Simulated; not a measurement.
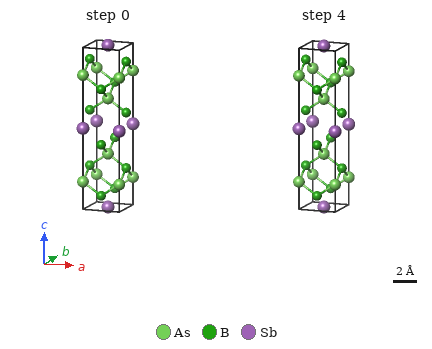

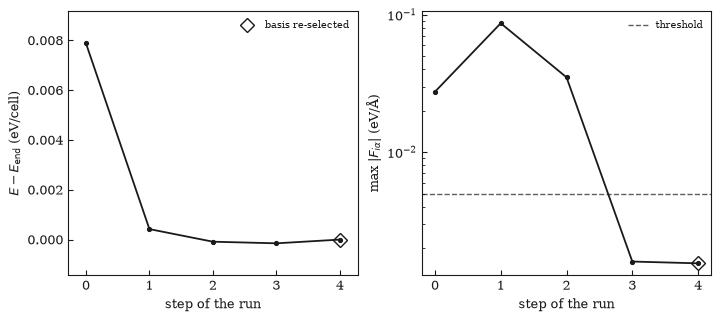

First and last geometry of a relaxation of a crystal of B3SbAs2 (a generated structure, set up in I-4m2), with the history of the run. A ball-and-stick model of the conventional cell (2 times the calculation's cell), seen slightly off an axis. Lengths and directions refer to the drawn axes.

Computed with DFT, r2SCAN, plane waves, PAW.

Input file:
```yaml
crystal:
  lattice:
    - [-1.7544385202, 1.7544385202, 7.4697569813]
    - [1.7544385202, -1.7544385202, 7.4697569813]
    - [1.7544385202, 1.7544385202, -7.4697569813]
  atoms:
    - { symbol: As, position: [0.1706811923, 0.1706811923, 0.0] }
    - { symbol: B, position: [0.75, 0.25, 0.5] }
    - { symbol: As, position: [0.8293188077, 0.8293188077, 0.0] }
    - { symbol: B, position: [0.4075644336, 0.9075644336, 0.5] }
    - { symbol: Sb, position: [0.5, 0.5, 0.0] }
    - { symbol: B, position: [0.0924355664, 0.5924355664, 0.5] }
kpoints:
  mp_grid: { grid: [10, 10, 10] }
hamiltonian:
  xc: r2scan
scf:
  occupations: { method: fermi_dirac, width: 0.02 }
relax:
  f_tol: 0.005
  cell: {}
output:
  write_density: true
  write_potential: true
  elf: true
  volumetric_format: npy
```

Launched with:
```bash
dft run input.yaml --threads 4 --pin off --max-ram 6451MiB --backend cpu --events-out ev --progress --plain --runs-dir out
```

Q: Read the history and describe the run.

A: It converged. The energy falls by 7.9 meV per cell of the calculation in 3 accepted moves (4 points after the start). The largest force component goes from 0.027 to 0.0016 eV/Å. Pressure: −1.83 GPa at the start and −0.01 GPa at the end. At 1 point the geometry stayed and the basis and grid were re-selected for the new cell (energy shift of 0.1 meV per cell of the calculation at most each time). The atoms keep their places relative to the cell (all moves are under 0.005 Å). Cell: a = b 3.509 → 3.491 Å (−0.5 %), c 14.940 → 14.867 Å (−0.5 %). Volume −1.5 %. Near-neighbour distances that change, for instance: B4–Sb5 2.233 → 2.222 Å, As1–B6 2.108 → 2.098 Å, As1–B2 2.117 → 2.107 Å. The space group stays I-4m2 (No. 119).

The r2SCAN relaxation behind this (6 atoms in its input) took 3 min of wall time on 4 threads of Intel Xeon at 2.5 GHz (Skylake/Cascade Lake), with a peak memory of 0.94 GiB. The host was shared, and the program was a development build.
